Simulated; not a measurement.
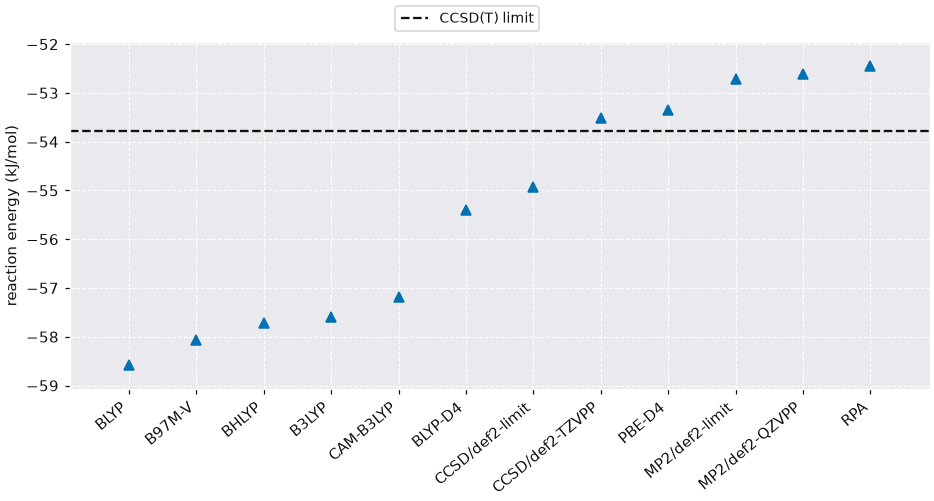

Electronic reaction energy of C₂H₇AlO₂ (C[CH2][Al]([OH])[OH]) + HF (F) → C₂H₆AlFO (C[CH2][Al]([OH])[F]) + H₂O (O) (SMILES in brackets) at several levels (functionals in def2-TZVPP unless a basis is named), isolated molecules at PBE0-D4 triple-zeta geometries, minima by their frequencies, no zero-point or thermal terms. The line is frozen-core CCSD(T) at the basis limit (MP2 extrapolated from triple and quadruple zeta, plus CCSD(T) less MP2 in a smaller set). RPA holds a correlation term that converges slowly with the basis, so part of the distance to the limit is basis error. No dispersion term is added to BLYP, BHLYP, B3LYP and CAM-B3LYP. The distance of CCSD/def2-TZVPP and MP2/def2-QZVPP to the limit includes basis error.

**What range do the values span, the line included?**

From −58.6 kJ/mol (BLYP) to −52.4 kJ/mol (RPA).

**Give the values.**

```tsv
level	kJ/mol	less CCSD(T) limit
BLYP	−58.6	−4.8
B97M-V	−58.1	−4.3
BHLYP	−57.7	−3.9
B3LYP	−57.6	−3.8
CAM-B3LYP	−57.2	−3.4
BLYP-D4	−55.4	−1.6
CCSD/def2-limit	−54.9	−1.1
CCSD/def2-TZVPP	−53.5	0.3
PBE-D4	−53.3	0.4
MP2/def2-limit	−52.7	1.1
MP2/def2-QZVPP	−52.6	1.2
RPA	−52.4	1.3
CCSD(T) limit	−53.8	0.0
```

Note: one conformer of each flexible molecule.
